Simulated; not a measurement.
# Tetragonal PbO bilayer: how its atoms lie

Tetragonal PbO bilayer; a = 4.022 Å in the plane. The picture shows the structure after relaxing cell and atoms with PBE with D3(BJ) dispersion.

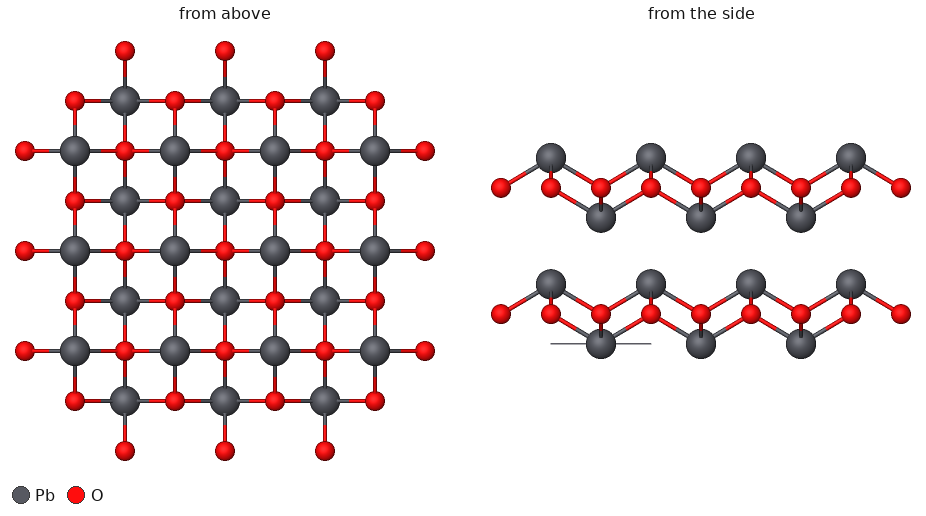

Two layers lie on one another. The gap between them, from the highest nuclei of one to the lowest of the next, measures 2.68 Å, and no bonds cross it. The closest atoms on its two sides are 3.91 Å apart. Around each Pb lie four O, 2.34 Å away.

Cost of the run (cell relaxation, PBE-D3(BJ), PbO, 8 atoms, k-mesh 8×8×1, cutoff 420 eV): 80 s of wall time on 4 threads of Intel Xeon 6975P-C (Granite Rapids), shared host.
